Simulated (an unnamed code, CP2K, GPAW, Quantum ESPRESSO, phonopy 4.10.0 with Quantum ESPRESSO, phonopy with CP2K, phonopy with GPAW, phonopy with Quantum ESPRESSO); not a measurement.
**SiPbS3 (Pm-3m): modes at Γ in several programs**

Is this structure of SiPbS3 (Pm-3m) stable at the zone centre, and do the programs agree?

Method: DFT LDA, scalar-relativistic, plane waves, JTH PAW pseudopotentials (first level), in Quantum ESPRESSO 7.5.

The structure was built from a prototype and need not be the compound's stable phase.

## 1. Set-up

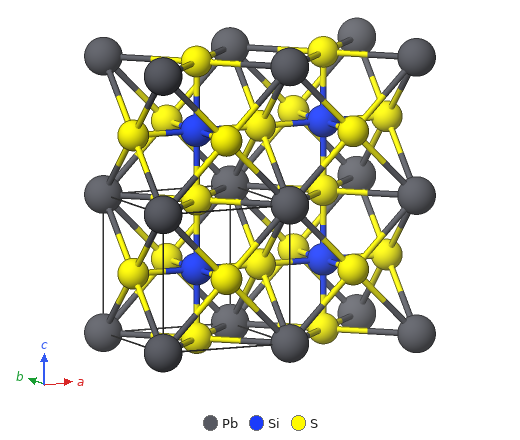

The starting structure, seen from a free direction (lead dark grey, silicon blue, sulfur yellow). 2×1×2 cells are drawn. Some periodic images of atoms are drawn too.

Structure file:

```cif
data_structure
_symmetry_space_group_name_H-M 'Pm-3m'
_symmetry_Int_Tables_number 221
_cell_length_a 4.3456
_cell_length_b 4.3456
_cell_length_c 4.3456
_cell_angle_alpha 90.000
_cell_angle_beta 90.000
_cell_angle_gamma 90.000
_cell_volume 82.06
loop_
_atom_site_label
_atom_site_type_symbol
_atom_site_symmetry_multiplicity
_atom_site_Wyckoff_symbol
_atom_site_fract_x
_atom_site_fract_y
_atom_site_fract_z
_atom_site_occupancy
Pb1 Pb 1 a 0.00000 0.00000 0.00000 1
Si1 Si 1 b 0.50000 0.50000 0.50000 1
S1 S 3 c 0.50000 0.50000 0.00000 1
```

## 2. A probe with smearing

A cheap run with smearing and empty bands tells whether the crystal has a gap, which sets the smearing width and the k meshes later on.

This step: DFT LDA, scalar-relativistic, plane waves, PAW; PAW set soft_1 (unnamed code).

The input, input.yaml:

```yaml
crystal:
  lattice:
    - [4.3456, 0.0, 0.0]
    - [0.0, 4.3456, 0.0]
    - [0.0, 0.0, 4.3456]
  atoms:
    - { symbol: Pb, position: [0.0, 0.0, 0.0] }
    - { symbol: Si, position: [0.5, 0.5, 0.5] }
    - { symbol: S, position: [0.5, 0.5, 0.0] }
    - { symbol: S, position: [0.5, 0.0, 0.5] }
    - { symbol: S, position: [0.0, 0.5, 0.5] }
kpoints:
  mp_grid: { grid: [4, 4, 4] }
hamiltonian:
  xc: lda
  pseudopotentials: { kind: paw, paw: { folder: soft_1 }, xc_functional: pbe }
scf:
  occupations: { method: gaussian, width: 0.1 }
output:
  forces: true
  stress: true
  eigenvalues: true
```

Launch:

```bash
> dft run input.yaml --threads 4 --pin off --max-ram 9216MiB --backend cpu --events-out ev --progress --plain --runs-dir out
```

Numbers of over 12 decimals in the logs are rounded to 6 here.

Log:

```text
Engine: dft, x86_64-unknown-linux-gnu
Pseudopotentials: kind: paw
Pseudopotential: Pb, paw, valence charge 14, recommended cutoff 420 eV (normal), soft_1/Pb.paw
Pseudopotential: Si, paw, valence charge 4, recommended cutoff 420 eV (normal), soft_1/Si.paw
Pseudopotential: S, paw, valence charge 6, recommended cutoff 420 eV (normal), soft_1/S.paw
Functional definition: SPW92
  exchange = slater_x
  correlation = pw_c
Crystal: 5 atoms, lattice volume = 82.063 Å³
Basis set: ecut = 420 eV, 1575 PW (Γ)
Bands: 23, of which v1, the nominal top of the filled ones, is band 18 counted from 1 (17 counted from 0)
Symmetry: 48 space group operations
Space group: Pm-3m (ITA 221), of the structure as read, at distance tolerance 4.3e-5 Å
k-points: 10 of 64
Non-local potential: Pb, projectors of the file, l = 0: 2, l = 1: 2, l = 2: 2, l = 3: 1
Non-local potential: Si, projectors of the file, l = 0: 2, l = 1: 2, l = 2: 1
[...]
--- Forces (eV/Å), atoms counted from 1 ---
  atom   1  Pb     0.00000000    -0.00000000    -0.00000000
  atom   2  Si     0.00000000    -0.00000000     0.00000000
  atom   3  S      0.00000000     0.00000000    -0.00000000
  atom   4  S      0.00000000    -0.00000000     0.00000000
  atom   5  S      0.00000000    -0.00000000     0.00000000
  max |Σ_I F_I| component: 1.47e-29 eV/Å
--- Stress (GPa, compression-positive) ---
       14.483587       0.000000       0.000000
        0.000000      14.483587       0.000000
        0.000000       0.000000      14.483587
  P = ⅓ Tr σ = 14.4836 GPa (144.836 kbar)
--- Band table (eV; the first three rows and the last of 10) ---
  k-point 0: bands = [... 14 lower, 9.2691, 9.4974, 9.4974, 9.4974, 9.6420, 14.8334, 14.8334, 14.8334, ... 1 higher]
  k-point 1: bands = [... 14 lower, 8.2650, 9.0767, 9.6490, 9.6490, 12.0107, 14.3082, 14.9875, 15.5327, ... 1 higher]
  k-point 2: bands = [... 14 lower, 8.7258, 9.9353, 9.9472, 9.9472, 11.1327, 14.7370, 14.7370, 14.7881, ... 1 higher]
  k-point 9: bands = [... 14 lower, 8.9293, 11.6447, 11.6447, 11.6447, 13.7823, 13.7823, 13.7823, 16.8381, ... 1 higher]
[key lines of the parts left out:]
SCF converged after 7 iterations
Free energy (F): -14822.308642 eV
Fermi energy:    11.383424 eV
```

Wall time 1.9 s (4 threads of Intel Xeon at 2.50GHz (Skylake/Cascade Lake), shared host); peak memory 0.34 GiB; 3.3 s of CPU time.

Numbers from this step:

```
pressure          : 14.48 GPa
volume per atom   : 16.41 Å³
gap on the k-mesh : 0 eV
```

No gap opens on this mesh, so smearing is kept; the start stands at 14 GPa.

## 3. The level's own cell, Quantum ESPRESSO LDA

A level has its own equilibrium cell, which is sought here; levels that aren't relaxed below take the first one's cell. Plane waves with JTH PAW potentials: the basis doesn't move with the atoms and converges with the cutoff.

This step: DFT LDA, scalar-relativistic, plane waves, JTH PAW pseudopotentials (Quantum ESPRESSO 7.5).

The input, relax.py:

```python
import os
import numpy as np
from ase.io import read, write
from ase.calculators.espresso import Espresso, EspressoProfile
from ase.constraints import FixSymmetry
from ase.optimize import BFGS
from ase.filters import FrechetCellFilter

def calculator(label):
    return Espresso(profile=EspressoProfile(command='mpirun -n 4 pw.x -nk 4', pseudo_dir=os.path.abspath('pseudo')), directory=label,
                    pseudopotentials={'Pb': 'Pb.upf', 'Si': 'Si.upf', 'S': 'S.upf'}, kpts=(8, 8, 8),
                    input_data=dict(ecutwfc=54.0, ecutrho=270.0, occupations='smearing', smearing='fd', degauss=0.00735, conv_thr=1e-10,
                                    mixing_beta=0.7, electron_maxstep=200, tprnfor=True, tstress=True))

atoms = read('POSCAR')
atoms.set_constraint(FixSymmetry(atoms, symprec=1e-3))
atoms.calc = calculator('relax')
opt = BFGS(FrechetCellFilter(atoms), trajectory='relax.traj')
if not opt.run(fmax=0.002, steps=80):
    raise RuntimeError('relaxation not converged')
print('cell', atoms.cell.cellpar().round(4), 'volume per atom', round(atoms.get_volume() / len(atoms), 4))
```

The input, POSCAR:

```
Pb Si S 
 1.0000000000000000
     4.3456000000000001    0.0000000000000000    0.0000000000000000
     0.0000000000000000    4.3456000000000001    0.0000000000000000
     0.0000000000000000    0.0000000000000000    4.3456000000000001
 Pb  Si  S  
   1   1   3
Direct
  0.0000000000000000  0.0000000000000000  0.0000000000000000
  0.5000000000000000  0.5000000000000000  0.5000000000000000
  0.5000000000000000  0.5000000000000000  0.0000000000000000
  0.5000000000000000  0.0000000000000000  0.5000000000000000
  0.0000000000000000  0.5000000000000000  0.5000000000000000
```

Launch:

```bash
> python relax.py
```

Log:

```text
[clock times left out]
Step          Energy          fmax
BFGS:    0   -14753.917827        1.567415
BFGS:    1   -14754.018370        1.388811
BFGS:    2   -14754.418743        0.158344
BFGS:    3   -14754.426073        0.022873
BFGS:    4   -14754.426447        0.000551
cell [ 4.5435  4.5435  4.5435 90.     90.     90.    ] volume per atom 18.759
```

The steps of the relaxation:

| step | energy less that of the first step (eV) | volume (Å³) |
| --- | --- | --- |
| 1 | 0.0000 | 82.06 |
| 2 | -0.1005 | 83.17 |
| 3 | -0.5009 | 92.33 |
| 4 | -0.5082 | 93.58 |
| 5 | -0.5086 | 93.79 |

| conventional cell, symmetrised | before | after | change |
| --- | --- | --- | --- |
| a (Å) | 4.346 | 4.544 | +4.6 % |
| b (Å) | 4.346 | 4.544 | +4.6 % |
| c (Å) | 4.346 | 4.544 | +4.6 % |
| volume (Å³/atom) | 16.41 | 18.76 | +14.3 % |

The relaxed structure:

```xyz
5
Lattice="4.5435 0.0000 0.0000 0.0000 4.5435 0.0000 0.0000 0.0000 4.5435" Properties=species:S:1:pos:R:3 pbc="T T T"
Pb    0.0000    0.0000    0.0000
Si    2.2718    2.2718    2.2718
S     2.2718    2.2718    0.0000
S     2.2718    0.0000    2.2718
S     0.0000    2.2718    2.2718
```

Worked out from the results:

- volume per atom: 18.76 Å³

The cutoff is raised for this step, since the stress converges more slowly than the forces and a low one would shrink the cell.

## 4. Displaced cells, Quantum ESPRESSO LDA (own cell)

At the zone centre all cells move alike, so single atoms of the unit cell are moved, by 0.02 Å along the few directions that symmetry leaves unlike.

The input, forces.py:

```python
import os
import numpy as np
from ase.io import read, write
from ase.calculators.espresso import Espresso, EspressoProfile
from glob import glob

def calculator(label):
    return Espresso(profile=EspressoProfile(command='mpirun -n 4 pw.x -nk 4', pseudo_dir=os.path.abspath('pseudo')), directory=label,
                    pseudopotentials={'Pb': 'Pb.upf', 'Si': 'Si.upf', 'S': 'S.upf'}, kpts=(8, 8, 8),
                    input_data=dict(ecutwfc=40.0, ecutrho=200.0, occupations='smearing', smearing='fd', degauss=0.00735, conv_thr=1e-10,
                                    mixing_beta=0.7, electron_maxstep=200, tprnfor=True, tstress=False))

forces = []
for name in sorted(glob('POSCAR-*')):
    atoms = read(name, format='vasp')
    atoms.calc = calculator(name.replace('POSCAR', 'disp'))
    forces.append(atoms.get_forces())
    print(name, 'energy', round(atoms.get_potential_energy(), 6), 'eV  largest force', round(float(abs(forces[-1]).max()), 5), 'eV/A', flush=True)
np.save('forces.npy', np.array(forces))
```

The input, POSCAR:

```
Pb Si S 
 1.0000000000000000
     4.5435250000000016    0.0000000000000000    0.0000000000000000
     0.0000000000000000    4.5435250000000016    0.0000000000000000
     0.0000000000000000    0.0000000000000000    4.5435250000000016
 Pb  Si  S  
   1   1   3
Direct
  0.0000000000000000  0.0000000000000000  0.0000000000000000
  0.5000000000000000  0.5000000000000000  0.5000000000000000
  0.5000000000000000  0.5000000000000000  0.0000000000000000
  0.5000000000000000  0.0000000000000000  0.5000000000000000
  0.0000000000000000  0.5000000000000000  0.5000000000000000
```

The input, displace.py:

```python
import phonopy
from phonopy.interface.calculator import read_crystal_structure, write_supercells_with_displacements

cell, info = read_crystal_structure('POSCAR', interface_mode='vasp')
ph = phonopy.Phonopy(cell, supercell_matrix=[1, 1, 1], primitive_matrix='P')
ph.generate_displacements(distance=0.02)
write_supercells_with_displacements('vasp', ph.supercell, ph.supercells_with_displacements)
ph.save('phonopy_disp.yaml')
print(len(ph.supercells_with_displacements), 'displaced supercells of', len(ph.supercell), 'atoms')
```

Launch:

```bash
> python displace.py
> python forces.py
```

Log:

```text
POSCAR-001 energy -14754.399382 eV  largest force 0.02759 eV/A
POSCAR-002 energy -14754.398768 eV  largest force 0.09171 eV/A
POSCAR-003 energy -14754.398277 eV  largest force 0.12915 eV/A
```

The largest force components lie between 0.028 and 0.13 eV/Å. The forces are taken at 40 Ry, well under the cutoff of the relaxation, so they carry a larger basis error.

## 5. Force constants by phonopy, Quantum ESPRESSO LDA (own cell)

Forces over shifts give the constants, symmetry fills in the rest, and the drift of the forces is removed so that the acoustic modes vanish at Γ.

The input, phonons.py:

```python
import numpy as np
import phonopy

ph = phonopy.load('phonopy_disp.yaml', produce_fc=False, is_nac=False)
f = np.load('forces.npy')
ph.forces = f - f.mean(axis=1, keepdims=True)
ph.produce_force_constants()
ph.symmetrize_force_constants()
ph.run_qpoints([[0, 0, 0]])
print('THz', np.round(ph.qpoints.frequencies[0], 3))
ph.set_irreps([0, 0, 0], degeneracy_tolerance=0.05)
ph.show_irreps()
```

Launch:

```bash
> python phonons.py
```

Log:

```text
THz [-4.368 -4.368 -4.368 -2.747 -2.747 -2.747 -0.811 -0.811 -0.811 -0.
  0.     0.     9.849  9.849  9.849]

-------------------------------
  Irreducible representations
-------------------------------
q-point: [0. 0. 0.]
Point group: m-3m
Point group at q-point: m-3m

Original rotation matrices:

     1         2         3         4         5         6
 --------  --------  --------  --------  --------  --------
  1  0  0  -1  0  0   0 -1  0   0  1  0  -1  0  0   1  0  0
  0  1  0   0 -1  0   1  0  0  -1  0  0   0 -1  0   0  1  0
  0  0  1   0  0 -1   0  0  1   0  0 -1   0  0  1   0  0 -1

     7         8         9        10        11        12
 --------  --------  --------  --------  --------  --------
  0  1  0   0 -1  0   1  0  0  -1  0  0   0 -1  0   0  1  0
 -1  0  0   1  0  0   0 -1  0   0  1  0  -1  0  0   1  0  0
  0  0  1   0  0 -1   0  0 -1   0  0  1   0  0 -1   0  0  1

    13        14        15        16        17        18
 --------  --------  --------  --------  --------  --------
 -1  0  0   1  0  0   0  1  0   0 -1  0   0  0  1   0  0 -1
  0  1  0   0 -1  0   1  0  0  -1  0  0   1  0  0  -1  0  0
  0  0 -1   0  0  1   0  0 -1   0  0  1   0  1  0   0 -1  0

    19        20        21        22        23        24
 --------  --------  --------  --------  --------  --------
  0  0  1   0  0 -1   0  0  1   0  0 -1   0  0  1   0  0 -1
  0 -1  0   0  1  0  -1  0  0   1  0  0   0  1  0   0 -1  0
  1  0  0  -1  0  0   0 -1  0   0  1  0  -1  0  0   1  0  0

    25        26        27        28        29        30
 --------  --------  --------  --------  --------  --------
  0  0 -1   0  0  1   0  0 -1   0  0  1   0  0 -1   0  0  1
  1  0  0  -1  0  0   0 -1  0   0  1  0  -1  0  0   1  0  0
  0 -1  0   0  1  0  -1  0  0   1  0  0   0  1  0   0 -1  0

    31        32        33        34        35        36
 --------  --------  --------  --------  --------  --------
  0  0 -1   0  0  1   0  1  0   0 -1  0   1  0  0  -1  0  0
[...]
37        38        39        40        41        42
 --------  --------  --------  --------  --------  --------
[...]
43        44        45        46        47        48
 --------  --------  --------  --------  --------  --------
[...]
Transformation matrix:

 1.000  0.000  0.000
 0.000  1.000  0.000
 0.000  0.000  1.000

Rotation matrices after transformation matrix:

     E         i        C4        S4       C4^2       sgh
 --------  --------  --------  --------  --------  --------
[...]
C4        S4       C4^2       sgh       C2        sgd
 --------  --------  --------  --------  --------  --------
[...]
C4^2       sgh       C2        sgd       C3        S6
 --------  --------  --------  --------  --------  --------
[...]
C2        sgd       C3        S6        C4        S4
 --------  --------  --------  --------  --------  --------
[...]
C3        S6        C2        sgd       C3        S6
 --------  --------  --------  --------  --------  --------
[...]
C4        S4        C3        S6        C4        S4
 --------  --------  --------  --------  --------  --------
[...]
0  1  0   0 -1  0   0  0  1   0  0 -1   0  0  1   0  0 -1
  1  0  0  -1  0  0   1  0  0  -1  0  0   0 -1  0   0  1  0

    C3        S6        C2        sgd       C3        S6
 --------  --------  --------  --------  --------  --------
  0 -1  0   0  1  0  -1  0  0   1  0  0   0 -1  0   0  1  0
  0  0  1   0  0 -1   0  0  1   0  0 -1   0  0 -1   0  0  1
 -1  0  0   1  0  0   0  1  0   0 -1  0   1  0  0  -1  0  0

    C2        sgd       C3        S6        C4        S4
 --------  --------  --------  --------  --------  --------
 -1  0  0   1  0  0   0  1  0   0 -1  0   1  0  0  -1  0  0
  0  0 -1   0  0  1   0  0 -1   0  0  1   0  0 -1   0  0  1
  0 -1  0   0  1  0  -1  0  0   1  0  0   0  1  0   0 -1  0

Character table:

  1 (  -4.368): T1u
    ( 3,   0.0) ( 3, 180.0) ( 1,   0.0) ( 1, 180.0) ( 1, 180.0) ( 1,   0.0)
    ( 1,   0.0) ( 1, 180.0) ( 1, 180.0) ( 1,   0.0) ( 1, 180.0) ( 1,   0.0)
    ( 1, 180.0) ( 1,   0.0) ( 1, 180.0) ( 1,   0.0) ( 0,   0.0) ( 0,   0.0)
    ( 1, 180.0) ( 1,   0.0) ( 0,   0.0) ( 0,   0.0) ( 1,   0.0) ( 1, 180.0)
    ( 0,   0.0) ( 0,   0.0) ( 1, 180.0) ( 1,   0.0) ( 0,   0.0) ( 0,   0.0)
    ( 1,   0.0) ( 1, 180.0) ( 0,   0.0) ( 0,   0.0) ( 1,   0.0) ( 1, 180.0)
    ( 0,   0.0) ( 0,   0.0) ( 1, 180.0) ( 1,   0.0) ( 0,   0.0) ( 0,   0.0)
    ( 1, 180.0) ( 1,   0.0) ( 0,   0.0) ( 0,   0.0) ( 1,   0.0) ( 1, 180.0)

  4 (  -2.747): T2u
    ( 3,   0.0) ( 3, 180.0) ( 1, 180.0) ( 1,   0.0) ( 1, 180.0) ( 1,   0.0)
    ( 1, 180.0) ( 1,   0.0) ( 1, 180.0) ( 1,   0.0) ( 1,   0.0) ( 1, 180.0)
    ( 1, 180.0) ( 1,   0.0) ( 1,   0.0) ( 1, 180.0) ( 0,   0.0) ( 0,   0.0)
    ( 1,   0.0) ( 1, 180.0) ( 0,   0.0) ( 0,   0.0) ( 1, 180.0) ( 1,   0.0)
    ( 0,   0.0) ( 0,   0.0) ( 1,   0.0) ( 1, 180.0) ( 0,   0.0) ( 0,   0.0)
    ( 1, 180.0) ( 1,   0.0) ( 0,   0.0) ( 0,   0.0) ( 1, 180.0) ( 1,   0.0)
    ( 0,   0.0) ( 0,   0.0) ( 1,   0.0) ( 1, 180.0) ( 0,   0.0) ( 0,   0.0)
    ( 1,   0.0) ( 1, 180.0) ( 0,   0.0) ( 0,   0.0) ( 1, 180.0) ( 1,   0.0)

  7 (  -0.811): T1u
[...]
10 (  -0.000): T1u
[...]
13 (   9.849): T1u
    ( 3,   0.0) ( 3, 180.0) ( 1,   0.0) ( 1, 180.0) ( 1, 180.0) ( 1,   0.0)
    ( 1,   0.0) ( 1, 180.0) ( 1, 180.0) ( 1,   0.0) ( 1, 180.0) ( 1,   0.0)
    ( 1, 180.0) ( 1,   0.0) ( 1, 180.0) ( 1,   0.0) ( 0,   0.0) ( 0,   0.0)
    ( 1, 180.0) ( 1,   0.0) ( 0,   0.0) ( 0,   0.0) ( 1,   0.0) ( 1, 180.0)
    ( 0,   0.0) ( 0,   0.0) ( 1, 180.0) ( 1,   0.0) ( 0,   0.0) ( 0,   0.0)
    ( 1,   0.0) ( 1, 180.0) ( 0,   0.0) ( 0,   0.0) ( 1,   0.0) ( 1, 180.0)
    ( 0,   0.0) ( 0,   0.0) ( 1, 180.0) ( 1,   0.0) ( 0,   0.0) ( 0,   0.0)
    ( 1, 180.0) ( 1,   0.0) ( 0,   0.0) ( 0,   0.0) ( 1,   0.0) ( 1, 180.0)
```

Numbers from this step:

- highest optical zone-centre mode (no LO-TO term): 328.5 cm⁻¹
- lowest optical zone-centre mode: -145.7 cm⁻¹

No LO-TO term; unit eigenvectors of the mass-weighted matrix. Modes at Γ, with each element's share of the kinetic energy (negative means imaginary):

| mode | frequency (cm⁻¹) | symmetry | Pb % | Si % | S % |
| --- | --- | --- | --- | --- | --- |
| 1 | -145.7 | T1u | 8 | 25 | 68 |
| 2 | -145.7 | T1u | 8 | 25 | 68 |
| 3 | -145.7 | T1u | 8 | 25 | 68 |
| 4 | -91.7 | T2u | 0 | 0 | 100 |
| 5 | -91.7 | T2u | 0 | 0 | 100 |
| 6 | -91.7 | T2u | 0 | 0 | 100 |
| 7 | -27.1 | T1u | 30 | 47 | 24 |
| 8 | -27.1 | T1u | 30 | 47 | 24 |
| 9 | -27.1 | T1u | 30 | 47 | 24 |
| 10 | 0.0 | T1u | 63 | 8 | 29 |
| 11 | 0.0 | T1u | 63 | 8 | 29 |
| 12 | 0.0 | T1u | 63 | 8 | 29 |
| 13 | 328.5 | T1u | 0 | 20 | 80 |
| 14 | 328.5 | T1u | 0 | 20 | 80 |
| 15 | 328.5 | T1u | 0 | 20 | 80 |

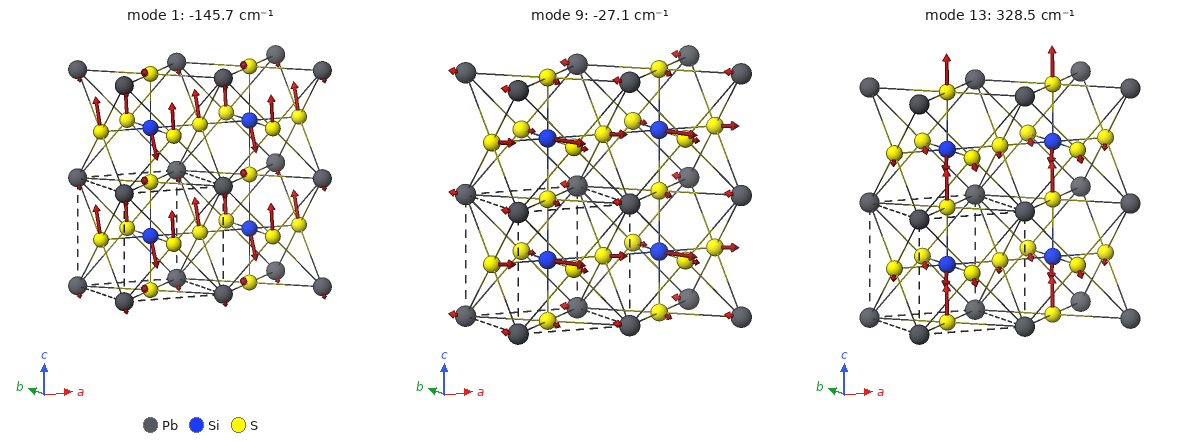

Displacement patterns of modes 1, 9 and 13 at Γ; arrows are exaggerated. 2×1×2 cells are drawn. Some periodic images of atoms are drawn too.

The lowest optical mode at Γ is imaginary, 146i cm⁻¹.

## 6. Relaxing the cell, GPAW LDA

A level has its own equilibrium cell, which is sought here; levels that aren't relaxed below take the first one's cell. Plane waves don't move with the atoms and converge with the cutoff; the PAW setups add fixed atomic parts.

This step: DFT LDA, scalar-relativistic, plane waves, GPAW PAW setups (GPAW 26.7.0).

The input, relax.py:

```python
import os
import numpy as np
from ase.io import read, write
from gpaw import GPAW, PW, FermiDirac
from ase.constraints import FixSymmetry
from ase.optimize import BFGS
from ase.filters import FrechetCellFilter

def calculator(label):
    return GPAW(mode=PW(650), xc='LDA', kpts={'size': (8, 8, 8), 'gamma': True}, occupations=FermiDirac(0.1),
                convergence={'forces': 1e-4, 'density': 1e-7}, maxiter=200, txt=label + '.txt')

atoms = read('POSCAR')
atoms.set_constraint(FixSymmetry(atoms, symprec=1e-3))
atoms.calc = calculator('relax')
opt = BFGS(FrechetCellFilter(atoms), trajectory='relax.traj')
if not opt.run(fmax=0.002, steps=80):
    raise RuntimeError('relaxation not converged')
print('cell', atoms.cell.cellpar().round(4), 'volume per atom', round(atoms.get_volume() / len(atoms), 4))
```

POSCAR is that of step 4.

Launch:

```bash
> mpirun -n 4 gpaw python relax.py
```

Log:

```text
[clock times left out]
Step          Energy          fmax
BFGS:    0      -25.742791        0.031222
BFGS:    1      -25.742842        0.028567
BFGS:    2      -25.743147        0.000151
cell [ 4.5483  4.5483  4.5483 90.     90.     90.    ] volume per atom 18.8181
cell [ 4.5483  4.5483  4.5483 90.     90.     90.    ] volume per atom 18.8181
cell [ 4.5483  4.5483  4.5483 90.     90.     90.    ] volume per atom 18.8181
cell [ 4.5483  4.5483  4.5483 90.     90.     90.    ] volume per atom 18.8181
```

The steps of the relaxation:

| step | energy less that of the first step (eV) | volume (Å³) |
| --- | --- | --- |
| 1 | 0.0000 | 93.79 |
| 2 | -0.0001 | 93.82 |
| 3 | -0.0004 | 94.09 |

| conventional cell, symmetrised | before | after | change |
| --- | --- | --- | --- |
| a (Å) | 4.544 | 4.548 | +0.1 % |
| b (Å) | 4.544 | 4.548 | +0.1 % |
| c (Å) | 4.544 | 4.548 | +0.1 % |
| volume (Å³/atom) | 18.76 | 18.82 | +0.3 % |

The relaxed structure:

```
CELL_PARAMETERS angstrom
4.54829 0.00000 0.00000
0.00000 4.54829 0.00000
0.00000 0.00000 4.54829
ATOMIC_POSITIONS crystal
Pb 0.00000 0.00000 0.00000
Si 0.50000 0.50000 0.50000
S 0.50000 0.50000 0.00000
S 0.50000 0.00000 0.50000
S 0.00000 0.50000 0.50000
```

Numbers from this step:

- volume per atom: 18.82 Å³

Its volume is 0.3 % above that of the first level. The cutoff is raised for this step, since the stress converges more slowly than the forces and a low one would shrink the cell.

(Part 1 of 3 ends here.)

[Host names and launcher messages were left out of these logs when they were recorded.]

[Logs are printed without paths, hosts, clocks, repeated set-up lines and the standing remarks that a program may print on its own settings, such as how far it seeks lower states.]

[Hosts, paths, dates, database ids (printed as entryN), source tags and the programs' standing remarks are cut or masked in the printed files.]
